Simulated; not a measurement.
C2H7Ga: molecular dynamics (part 1 of 5)

- system: C2H7Ga
- method: RKS PBE0-D4/def2-mTZVP

It belongs to a series of runs on one base structure; here: dynamics from the highest image of the converged band. Figures and captions count atoms from 1; the log counts them from 0 in places.

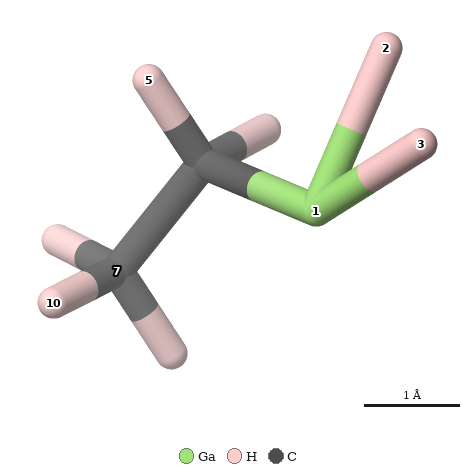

Figure 1. The input geometry (stick view, seen at a tilt; atoms are numbered from 1 in the order of the input). Sticks mark near contacts. Bond lengths as drawn: C–C 1.52 Å, C–Ga 1.99 Å, C–H 1.09 Å and Ga–H 1.58 to 1.86 Å.

Input
```yaml
crystal:
  periodic: [false, false, false]
  atoms:
    - { symbol: Ga, position_ang: [0.621783, 0.113132, -0.521523] }
    - { symbol: H, position_ang: [0.200952, -0.027309, 1.286994] }
    - { symbol: H, position_ang: [1.482736, 0.103253, 0.801746] }
    - { symbol: C, position_ang: [-1.30371, -0.012409, -1.015698] }
    - { symbol: H, position_ang: [-1.685337, -0.93991, -0.581366] }
    - { symbol: H, position_ang: [-1.817314, 0.795939, -0.488146] }
    - { symbol: C, position_ang: [-1.552476, 0.049518, -2.514] }
    - { symbol: H, position_ang: [-2.622684, -0.013612, -2.735679] }
    - { symbol: H, position_ang: [-1.184098, 0.980337, -2.951734] }
    - { symbol: H, position_ang: [-1.061955, -0.77054, -3.043793] }
basis:
  gaussian: { orbitals: def2-mTZVP }
hamiltonian:
  xc: pbe0
  dispersion: d4
md:
  timestep: 0.5
  n_steps: 200
  ensemble: nve
  temperature: 300.0
  initial_velocities: maxwell_boltzmann
  seed: 4167
```

Launched with:
```bash
dft run input.yaml --threads 2 --pin off --max-ram 3072MiB --backend cpu --events-out ev --progress --plain --runs-dir out
```

The program's output
```
Engine: dft, aarch64-unknown-linux-gnu
Functional definition: PBE0
  parameter a = 0.25
  parameter kappa = 0.804
  parameter beta = 0.06672455060314922
  exchange = (1 - a)*pbe_x(kappa = kappa, mu = beta*pi^2/3) + a*exact_x
  correlation = pbe_c(beta = beta)
989 factors; integrals over basis functions are off by at most 5.3e-4 eV
mean field evaluation 1: about -54545.2576 eV, gradient 6.2e1 eV
mean field evaluation 2: about -54535.4973 eV, gradient 8.4e1 eV
mean field evaluation 4: about -54553.6531 eV, gradient 6.2e0 eV
mean field evaluation 8: about -54553.8459 eV, gradient 5.5e-1 eV
mean field evaluation 16: about -54553.8465 eV, gradient 4.3e-5 eV
mean field -54553.84646036 eV, -2004.8168794931 hartree, gradient 4.3e-5 eV, S^2 0.000000; 0 other end points of the search recorded, 0 dependent functions left out
the calculation of the forces begins
reference -54553.84649304 eV, -2004.8168806941 hartree; 25, 25 occupied and 70, 70 virtual orbitals, 989 factors
md step     0: t =     0.00 fs  T =   300.0 K  F+E_penalty+E_count = -54553.98390688 eV  E_kin = 0.310224 eV  conserved = -54553.67368288 eV  (27 SCF iters)
these checks for a lower state are left out or cut short: starts, cluster_reference, orbital_swaps, neighbouring_geometries, increment
989 factors; integrals over basis functions are off by at most 5.1e-4 eV
mean field -54553.83618289 eV, -2004.8165018030 hartree, gradient 1.1e-5 eV, S^2 0.000000; 0 other end points of the search recorded, 0 dependent functions left out
the calculation of the forces begins
reference -54553.83621553 eV, -2004.8165030023 hartree; 25, 25 occupied and 70, 70 virtual orbitals, 989 factors
md step     1: t =     0.50 fs  T =   290.5 K  F+E_penalty+E_count = -54553.97401012 eV  E_kin = 0.300443 eV  conserved = -54553.67356734 eV  (31 SCF iters)
[... from here on the SCF iterations and repeated set-up lines of each step are left out, up to the last step ...]
md step     2: t =     1.00 fs  T =   264.8 K  F+E_penalty+E_count = -54553.94696617 eV  E_kin = 0.273824 eV  conserved = -54553.67314168 eV  (30 SCF iters)
md step     3: t =     1.50 fs  T =   229.3 K  F+E_penalty+E_count = -54553.90959461 eV  E_kin = 0.237067 eV  conserved = -54553.67252735 eV  (30 SCF iters)
md step     4: t =     2.00 fs  T =   193.0 K  F+E_penalty+E_count = -54553.87154340 eV  E_kin = 0.199597 eV  conserved = -54553.67194682 eV  (26 SCF iters)
md step     5: t =     2.50 fs  T =   164.6 K  F+E_penalty+E_count = -54553.84185796 eV  E_kin = 0.170231 eV  conserved = -54553.67162725 eV  (27 SCF iters)
md step     6: t =     3.00 fs  T =   148.8 K  F+E_penalty+E_count = -54553.82553588 eV  E_kin = 0.153861 eV  conserved = -54553.67167535 eV  (26 SCF iters)
md step     7: t =     3.50 fs  T =   144.9 K  F+E_penalty+E_count = -54553.82190463 eV  E_kin = 0.149887 eV  conserved = -54553.67201809 eV  (26 SCF iters)
md step     8: t =     4.00 fs  T =   148.2 K  F+E_penalty+E_count = -54553.82568795 eV  E_kin = 0.153229 eV  conserved = -54553.67245871 eV  (31 SCF iters)
md step     9: t =     4.50 fs  T =   152.0 K  F+E_penalty+E_count = -54553.82996248 eV  E_kin = 0.157166 eV  conserved = -54553.67279659 eV  (31 SCF iters)
md step    10: t =     5.00 fs  T =   151.2 K  F+E_penalty+E_count = -54553.82925508 eV  E_kin = 0.156338 eV  conserved = -54553.67291722 eV  (31 SCF iters)
md step    11: t =     5.50 fs  T =   143.7 K  F+E_penalty+E_count = -54553.82140405 eV  E_kin = 0.148595 eV  conserved = -54553.67280937 eV  (31 SCF iters)
md step    12: t =     6.00 fs  T =   130.9 K  F+E_penalty+E_count = -54553.80784598 eV  E_kin = 0.135313 eV  conserved = -54553.67253292 eV  (31 SCF iters)
md step    13: t =     6.50 fs  T =   116.6 K  F+E_penalty+E_count = -54553.79275277 eV  E_kin = 0.120574 eV  conserved = -54553.67217873 eV  (31 SCF iters)
md step    14: t =     7.00 fs  T =   106.2 K  F+E_penalty+E_count = -54553.78161540 eV  E_kin = 0.109773 eV  conserved = -54553.67184249 eV  (26 SCF iters)
md step    15: t =     7.50 fs  T =   104.5 K  F+E_penalty+E_count = -54553.77970407 eV  E_kin = 0.108093 eV  conserved = -54553.67161065 eV  (26 SCF iters)
md step    16: t =     8.00 fs  T =   115.2 K  F+E_penalty+E_count = -54553.79066771 eV  E_kin = 0.119121 eV  conserved = -54553.67154719 eV  (26 SCF iters)
md step    17: t =     8.50 fs  T =   139.1 K  F+E_penalty+E_count = -54553.81550295 eV  E_kin = 0.143824 eV  conserved = -54553.67167888 eV  (26 SCF iters)
md step    18: t =     9.00 fs  T =   174.2 K  F+E_penalty+E_count = -54553.85213187 eV  E_kin = 0.180148 eV  conserved = -54553.67198421 eV  (26 SCF iters)
md step    19: t =     9.50 fs  T =   216.0 K  F+E_penalty+E_count = -54553.89575331 eV  E_kin = 0.223359 eV  conserved = -54553.67239449 eV  (27 SCF iters)
md step    20: t =    10.00 fs  T =   258.3 K  F+E_penalty+E_count = -54553.93994396 eV  E_kin = 0.267136 eV  conserved = -54553.67280820 eV  (31 SCF iters)
md step    21: t =    10.50 fs  T =   295.1 K  F+E_penalty+E_count = -54553.97827997 eV  E_kin = 0.305167 eV  conserved = -54553.67311260 eV  (31 SCF iters)
md step    22: t =    11.00 fs  T =   321.9 K  F+E_penalty+E_count = -54554.00612540 eV  E_kin = 0.332916 eV  conserved = -54553.67320917 eV  (30 SCF iters)
md step    23: t =    11.50 fs  T =   337.6 K  F+E_penalty+E_count = -54554.02217230 eV  E_kin = 0.349130 eV  conserved = -54553.67304257 eV  (30 SCF iters)
md step    24: t =    12.00 fs  T =   344.9 K  F+E_penalty+E_count = -54554.02926675 eV  E_kin = 0.356633 eV  conserved = -54553.67263364 eV  (30 SCF iters, 3 dispersion substeps)
md step    25: t =    12.50 fs  T =   350.0 K  F+E_penalty+E_count = -54554.03404246 eV  E_kin = 0.361949 eV  conserved = -54553.67209362 eV  (30 SCF iters, 3 dispersion substeps)
md step    26: t =    13.00 fs  T =   361.2 K  F+E_penalty+E_count = -54554.04510614 eV  E_kin = 0.373495 eV  conserved = -54553.67161080 eV  (30 SCF iters, 3 dispersion substeps)
md step    27: t =    13.50 fs  T =   385.6 K  F+E_penalty+E_count = -54554.07011386 eV  E_kin = 0.398739 eV  conserved = -54553.67137529 eV  (30 SCF iters, 3 dispersion substeps)
md step    28: t =    14.00 fs  T =   426.9 K  F+E_penalty+E_count = -54554.11288045 eV  E_kin = 0.441402 eV  conserved = -54553.67147887 eV  (30 SCF iters, 3 dispersion substeps)
md step    29: t =    14.50 fs  T =   483.7 K  F+E_penalty+E_count = -54554.17199925 eV  E_kin = 0.500139 eV  conserved = -54553.67186042 eV  (30 SCF iters, 3 dispersion substeps)
md step    30: t =    15.00 fs  T =   550.7 K  F+E_penalty+E_count = -54554.24176383 eV  E_kin = 0.569419 eV  conserved = -54553.67234499 eV  (30 SCF iters, 3 dispersion substeps)
md step    31: t =    15.50 fs  T =   620.9 K  F+E_penalty+E_count = -54554.31482100 eV  E_kin = 0.642075 eV  conserved = -54553.67274587 eV  (30 SCF iters, 3 dispersion substeps)
md step    32: t =    16.00 fs  T =   688.6 K  F+E_penalty+E_count = -54554.38505812 eV  E_kin = 0.712107 eV  conserved = -54553.67295086 eV  (30 SCF iters, 3 dispersion substeps)
md step    33: t =    16.50 fs  T =   750.9 K  F+E_penalty+E_count = -54554.44941782 eV  E_kin = 0.776474 eV  conserved = -54553.67294414 eV  (30 SCF iters, 3 dispersion substeps)
md step    34: t =    17.00 fs  T =   807.9 K  F+E_penalty+E_count = -54554.50823134 eV  E_kin = 0.835449 eV  conserved = -54553.67278219 eV  (30 SCF iters, 3 dispersion substeps)
md step    35: t =    17.50 fs  T =   862.4 K  F+E_penalty+E_count = -54554.56439643 eV  E_kin = 0.891841 eV  conserved = -54553.67255497 eV  (30 SCF iters, 3 dispersion substeps)
md step    36: t =    18.00 fs  T =   918.3 K  F+E_penalty+E_count = -54554.62196870 eV  E_kin = 0.949612 eV  conserved = -54553.67235695 eV  (30 SCF iters, 3 dispersion substeps)
md step    37: t =    18.50 fs  T =   979.0 K  F+E_penalty+E_count = -54554.68463891 eV  E_kin = 1.012371 eV  conserved = -54553.67226784 eV  (26 SCF iters, 3 dispersion substeps)
md step    38: t =    19.00 fs  T =  1046.4 K  F+E_penalty+E_count = -54554.75444044 eV  E_kin = 1.082106 eV  conserved = -54553.67233457 eV  (30 SCF iters, 3 dispersion substeps)
md step    39: t =    19.50 fs  T =  1120.2 K  F+E_penalty+E_count = -54554.83097012 eV  E_kin = 1.158410 eV  conserved = -54553.67256039 eV  (30 SCF iters, 3 dispersion substeps)
md step    40: t =    20.00 fs  T =  1197.6 K  F+E_penalty+E_count = -54554.91130862 eV  E_kin = 1.238405 eV  conserved = -54553.67290358 eV  (29 SCF iters, 3 dispersion substeps)
md step    41: t =    20.50 fs  T =  1274.0 K  F+E_penalty+E_count = -54554.99065855 eV  E_kin = 1.317369 eV  conserved = -54553.67328997 eV  (29 SCF iters, 3 dispersion substeps)
md step    42: t =    21.00 fs  T =  1344.1 K  F+E_penalty+E_count = -54555.06350870 eV  E_kin = 1.389876 eV  conserved = -54553.67363247 eV  (29 SCF iters, 3 dispersion substeps)
md step    43: t =    21.50 fs  T =  1403.3 K  F+E_penalty+E_count = -54555.12502069 eV  E_kin = 1.451172 eV  conserved = -54553.67384822 eV  (29 SCF iters, 3 dispersion substeps)
md step    44: t =    22.00 fs  T =  1449.1 K  F+E_penalty+E_count = -54555.17234550 eV  E_kin = 1.498471 eV  conserved = -54553.67387482 eV  (29 SCF iters, 3 dispersion substeps)
md step    45: t =    22.50 fs  T =  1481.4 K  F+E_penalty+E_count = -54555.20560047 eV  E_kin = 1.531913 eV  conserved = -54553.67368795 eV  (29 SCF iters, 3 dispersion substeps)
md step    46: t =    23.00 fs  T =  1503.7 K  F+E_penalty+E_count = -54555.22821652 eV  E_kin = 1.554895 eV  conserved = -54553.67332187 eV  (29 SCF iters, 3 dispersion substeps)
md step    47: t =    23.50 fs  T =  1521.6 K  F+E_penalty+E_count = -54555.24634225 eV  E_kin = 1.573459 eV  conserved = -54553.67288312 eV  (29 SCF iters, 3 dispersion substeps)
md step    48: t =    24.00 fs  T =  1542.1 K  F+E_penalty+E_count = -54555.26714904 eV  E_kin = 1.594620 eV  conserved = -54553.67252935 eV  (29 SCF iters, 3 dispersion substeps)
md step    49: t =    24.50 fs  T =  1570.5 K  F+E_penalty+E_count = -54555.29639570 eV  E_kin = 1.623991 eV  conserved = -54553.67240497 eV  (29 SCF iters, 3 dispersion substeps)
md step    50: t =    25.00 fs  T =  1608.8 K  F+E_penalty+E_count = -54555.33623746 eV  E_kin = 1.663676 eV  conserved = -54553.67256186 eV  (29 SCF iters, 3 dispersion substeps)
md step    51: t =    25.50 fs  T =  1655.1 K  F+E_penalty+E_count = -54555.38445084 eV  E_kin = 1.711528 eV  conserved = -54553.67292268 eV  (29 SCF iters, 3 dispersion substeps)
md step    52: t =    26.00 fs  T =  1704.2 K  F+E_penalty+E_count = -54555.43559085 eV  E_kin = 1.762265 eV  conserved = -54553.67332546 eV  (30 SCF iters, 3 dispersion substeps)
md step    53: t =    26.50 fs  T =  1750.2 K  F+E_penalty+E_count = -54555.48345080 eV  E_kin = 1.809841 eV  conserved = -54553.67360978 eV  (29 SCF iters, 3 dispersion substeps)
md step    54: t =    27.00 fs  T =  1788.9 K  F+E_penalty+E_count = -54555.52354252 eV  E_kin = 1.849856 eV  conserved = -54553.67368622 eV  (30 SCF iters, 3 dispersion substeps)
md step    55: t =    27.50 fs  T =  1819.0 K  F+E_penalty+E_count = -54555.55453954 eV  E_kin = 1.880986 eV  conserved = -54553.67355375 eV  (26 SCF iters, 3 dispersion substeps)
md step    56: t =    28.00 fs  T =  1842.3 K  F+E_penalty+E_count = -54555.57837100 eV  E_kin = 1.905094 eV  conserved = -54553.67327693 eV  (29 SCF iters, 3 dispersion substeps)
md step    57: t =    28.50 fs  T =  1862.8 K  F+E_penalty+E_count = -54555.59926169 eV  E_kin = 1.926308 eV  conserved = -54553.67295329 eV  (29 SCF iters, 3 dispersion substeps)
md step    58: t =    29.00 fs  T =  1885.3 K  F+E_penalty+E_count = -54555.62221770 eV  E_kin = 1.949535 eV  conserved = -54553.67268272 eV  (29 SCF iters, 3 dispersion substeps)
md step    59: t =    29.50 fs  T =  1913.7 K  F+E_penalty+E_count = -54555.65144301 eV  E_kin = 1.978899 eV  conserved = -54553.67254441 eV  (30 SCF iters, 3 dispersion substeps)
md step    60: t =    30.00 fs  T =  1950.0 K  F+E_penalty+E_count = -54555.68907875 eV  E_kin = 2.016501 eV  conserved = -54553.67257777 eV  (29 SCF iters, 3 dispersion substeps)
md step    61: t =    30.50 fs  T =  1993.8 K  F+E_penalty+E_count = -54555.73456783 eV  E_kin = 2.061794 eV  conserved = -54553.67277393 eV  (29 SCF iters, 3 dispersion substeps)
md step    62: t =    31.00 fs  T =  2042.1 K  F+E_penalty+E_count = -54555.78477746 eV  E_kin = 2.111695 eV  conserved = -54553.67308275 eV  (29 SCF iters, 3 dispersion substeps)
md step    63: t =    31.50 fs  T =  2090.1 K  F+E_penalty+E_count = -54555.83478052 eV  E_kin = 2.161351 eV  conserved = -54553.67342931 eV  (29 SCF iters, 3 dispersion substeps)
md step    64: t =    32.00 fs  T =  2132.6 K  F+E_penalty+E_count = -54555.87903615 eV  E_kin = 2.205303 eV  conserved = -54553.67373333 eV  (30 SCF iters, 3 dispersion substeps)
md step    65: t =    32.50 fs  T =  2164.9 K  F+E_penalty+E_count = -54555.91265663 eV  E_kin = 2.238729 eV  conserved = -54553.67392720 eV  (29 SCF iters, 3 dispersion substeps)
md step    66: t =    33.00 fs  T =  2184.1 K  F+E_penalty+E_count = -54555.93247190 eV  E_kin = 2.258502 eV  conserved = -54553.67397032 eV  (30 SCF iters, 3 dispersion substeps)
md step    67: t =    33.50 fs  T =  2189.2 K  F+E_penalty+E_count = -54555.93767397 eV  E_kin = 2.263820 eV  conserved = -54553.67385413 eV  (29 SCF iters, 3 dispersion substeps)
md step    68: t =    34.00 fs  T =  2182.0 K  F+E_penalty+E_count = -54555.92992427 eV  E_kin = 2.256314 eV  conserved = -54553.67361068 eV  (29 SCF iters, 3 dispersion substeps)
md step    69: t =    34.50 fs  T =  2165.7 K  F+E_penalty+E_count = -54555.91279243 eV  E_kin = 2.239469 eV  conserved = -54553.67332377 eV  (29 SCF iters, 3 dispersion substeps)
md step    70: t =    35.00 fs  T =  2144.3 K  F+E_penalty+E_count = -54555.89045957 eV  E_kin = 2.217356 eV  conserved = -54553.67310349 eV  (29 SCF iters, 3 dispersion substeps)
md step    71: t =    35.50 fs  T =  2120.7 K  F+E_penalty+E_count = -54555.86606038 eV  E_kin = 2.193025 eV  conserved = -54553.67303556 eV  (29 SCF iters, 3 dispersion substeps)
md step    72: t =    36.00 fs  T =  2095.8 K  F+E_penalty+E_count = -54555.84037722 eV  E_kin = 2.167233 eV  conserved = -54553.67314444 eV  (29 SCF iters, 3 dispersion substeps)
md step    73: t =    36.50 fs  T =  2067.6 K  F+E_penalty+E_count = -54555.81148293 eV  E_kin = 2.138106 eV  conserved = -54553.67337729 eV  (27 SCF iters, 3 dispersion substeps)
md step    74: t =    37.00 fs  T =  2032.7 K  F+E_penalty+E_count = -54555.77558348 eV  E_kin = 2.101967 eV  conserved = -54553.67361694 eV  (29 SCF iters, 3 dispersion substeps)
md step    75: t =    37.50 fs  T =  1987.3 K  F+E_penalty+E_count = -54555.72876962 eV  E_kin = 2.055023 eV  conserved = -54553.67374618 eV  (29 SCF iters, 3 dispersion substeps)
md step    76: t =    38.00 fs  T =  1929.3 K  F+E_penalty+E_count = -54555.66877582 eV  E_kin = 1.995070 eV  conserved = -54553.67370597 eV  (29 SCF iters, 3 dispersion substeps)
md step    77: t =    38.50 fs  T =  1859.1 K  F+E_penalty+E_count = -54555.59593493 eV  E_kin = 1.922435 eV  conserved = -54553.67350029 eV  (30 SCF iters, 3 dispersion substeps)
md step    78: t =    39.00 fs  T =  1779.4 K  F+E_penalty+E_count = -54555.51317480 eV  E_kin = 1.839999 eV  conserved = -54553.67317619 eV  (29 SCF iters, 3 dispersion substeps)
md step    79: t =    39.50 fs  T =  1694.7 K  F+E_penalty+E_count = -54555.42529707 eV  E_kin = 1.752488 eV  conserved = -54553.67280907 eV  (30 SCF iters, 3 dispersion substeps)
md step    80: t =    40.00 fs  T =  1610.5 K  F+E_penalty+E_count = -54555.33782019 eV  E_kin = 1.665340 eV  conserved = -54553.67248041 eV  (29 SCF iters, 3 dispersion substeps)
md step    81: t =    40.50 fs  T =  1531.3 K  F+E_penalty+E_count = -54555.25572147 eV  E_kin = 1.583464 eV  conserved = -54553.67225761 eV  (29 SCF iters, 3 dispersion substeps)
md step    82: t =    41.00 fs  T =  1460.4 K  F+E_penalty+E_count = -54555.18238683 eV  E_kin = 1.510205 eV  conserved = -54553.67218167 eV  (29 SCF iters, 3 dispersion substeps)
md step    83: t =    41.50 fs  T =  1399.0 K  F+E_penalty+E_count = -54555.11898022 eV  E_kin = 1.446723 eV  conserved = -54553.67225692 eV  (30 SCF iters, 3 dispersion substeps)
md step    84: t =    42.00 fs  T =  1346.1 K  F+E_penalty+E_count = -54555.06438238 eV  E_kin = 1.391934 eV  conserved = -54553.67244867 eV  (29 SCF iters, 3 dispersion substeps)
md step    85: t =    42.50 fs  T =  1298.8 K  F+E_penalty+E_count = -54555.01573019 eV  E_kin = 1.343038 eV  conserved = -54553.67269229 eV  (29 SCF iters, 3 dispersion substeps)
md step    86: t =    43.00 fs  T =  1253.8 K  F+E_penalty+E_count = -54554.96942740 eV  E_kin = 1.296520 eV  conserved = -54553.67290730 eV  (29 SCF iters, 3 dispersion substeps)
md step    87: t =    43.50 fs  T =  1208.2 K  F+E_penalty+E_count = -54554.92240147 eV  E_kin = 1.249387 eV  conserved = -54553.67301469 eV  (30 SCF iters, 3 dispersion substeps)
md step    88: t =    44.00 fs  T =  1160.8 K  F+E_penalty+E_count = -54554.87331514 eV  E_kin = 1.200355 eV  conserved = -54553.67296026 eV  (30 SCF iters, 3 dispersion substeps)
md step    89: t =    44.50 fs  T =  1112.7 K  F+E_penalty+E_count = -54554.82337559 eV  E_kin = 1.150639 eV  conserved = -54553.67273624 eV  (29 SCF iters, 3 dispersion substeps)
md step    90: t =    45.00 fs  T =  1067.6 K  F+E_penalty+E_count = -54554.77640066 eV  E_kin = 1.104003 eV  conserved = -54553.67239800 eV  (29 SCF iters, 3 dispersion substeps)
md step    91: t =    45.50 fs  T =  1030.7 K  F+E_penalty+E_count = -54554.73790707 eV  E_kin = 1.065847 eV  conserved = -54553.67206041 eV  (29 SCF iters, 3 dispersion substeps)
md step    92: t =    46.00 fs  T =  1007.1 K  F+E_penalty+E_count = -54554.71331581 eV  E_kin = 1.041458 eV  conserved = -54553.67185808 eV  (27 SCF iters, 3 dispersion substeps)
md step    93: t =    46.50 fs  T =   999.9 K  F+E_penalty+E_count = -54554.70589482 eV  E_kin = 1.034014 eV  conserved = -54553.67188116 eV  (30 SCF iters, 3 dispersion substeps)
md step    94: t =    47.00 fs  T =  1008.9 K  F+E_penalty+E_count = -54554.71539688 eV  E_kin = 1.043270 eV  conserved = -54553.67212661 eV  (30 SCF iters, 3 dispersion substeps)
md step    95: t =    47.50 fs  T =  1030.5 K  F+E_penalty+E_count = -54554.73810795 eV  E_kin = 1.065606 eV  conserved = -54553.67250150 eV  (30 SCF iters, 3 dispersion substeps)
md step    96: t =    48.00 fs  T =  1059.3 K  F+E_penalty+E_count = -54554.76824978 eV  E_kin = 1.095372 eV  conserved = -54553.67287783 eV  (29 SCF iters, 3 dispersion substeps)
md step    97: t =    48.50 fs  T =  1089.6 K  F+E_penalty+E_count = -54554.79993897 eV  E_kin = 1.126784 eV  conserved = -54553.67315459 eV  (29 SCF iters, 3 dispersion substeps)
md step    98: t =    49.00 fs  T =  1117.4 K  F+E_penalty+E_count = -54554.82877291 eV  E_kin = 1.155484 eV  conserved = -54553.67328930 eV  (30 SCF iters, 3 dispersion substeps)
md step    99: t =    49.50 fs  T =  1140.4 K  F+E_penalty+E_count = -54554.85254478 eV  E_kin = 1.179253 eV  conserved = -54553.67329196 eV  (29 SCF iters, 3 dispersion substeps)
md step   100: t =    50.00 fs  T =  1158.4 K  F+E_penalty+E_count = -54554.87112878 eV  E_kin = 1.197924 eV  conserved = -54553.67320443 eV  (29 SCF iters, 3 dispersion substeps)
md step   101: t =    50.50 fs  T =  1172.8 K  F+E_penalty+E_count = -54554.88583735 eV  E_kin = 1.212756 eV  conserved = -54553.67308163 eV  (30 SCF iters, 3 dispersion substeps)
md step   102: t =    51.00 fs  T =  1185.2 K  F+E_penalty+E_count = -54554.89854429 eV  E_kin = 1.225564 eV  conserved = -54553.67298005 eV  (29 SCF iters, 3 dispersion substeps)
md step   103: t =    51.50 fs  T =  1197.0 K  F+E_penalty+E_count = -54554.91077062 eV  E_kin = 1.237822 eV  conserved = -54553.67294906 eV  (30 SCF iters, 3 dispersion substeps)
md step   104: t =    52.00 fs  T =  1208.7 K  F+E_penalty+E_count = -54554.92289030 eV  E_kin = 1.249870 eV  conserved = -54553.67302017 eV  (30 SCF iters, 3 dispersion substeps)
```

Cost: the PBE0-D4/def2-mTZVP dynamics run behind this (10 atoms in its input) took 7.8 min on 2 threads of Arm Neoverse V1, with a peak memory of 0.19 GiB. The host was shared, so the time is rough. The program was a development build.
